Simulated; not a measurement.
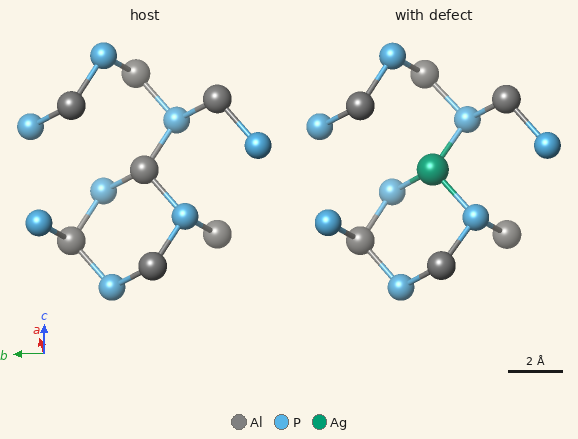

Left: perfect AlP. Right: the same region with one point defect, after relaxing the atoms in a supercell of 64 sites. The picture is a ball-and-stick view of the atoms within 5.4 Å of one point, in a slice 3.4 Å thick across the line of sight, seen from a free direction.

These are results of an electronic-structure code, DFT, PBEsol, PAW, plane waves, not measurements. (plane-wave cutoff 420 eV; k-point mesh 1 × 1 × 1; mesh shifted by (0.25, 0.25, 0.25); no spin polarisation) Fermi-Dirac smearing of 0.01 eV. The axes drawn are those of the host's conventional cell.

What kind of defect was made?

Answer. An aluminium atom is replaced by silver.

The charge state of the cell is 0.

What does the relaxation do around it?

Answer. In the host the Al atom has 4 P at 2.37 Å; the Ag atom ends with 4 P at 2.40 to 2.45 Å. Of the host's atoms, a phosphorus atom moves furthest from its site, by 0.08 Å.

Cost: a run of the PBEsol relaxation behind this (64 atoms in its input) took 38 s on 7 threads of Arm Neoverse V2. The command was `dft run in.yaml --threads 7 --pin off --max-ram 13300MiB --runs-dir r --events-out ev --progress --plain`. The machine was shared, and the program was a development build.
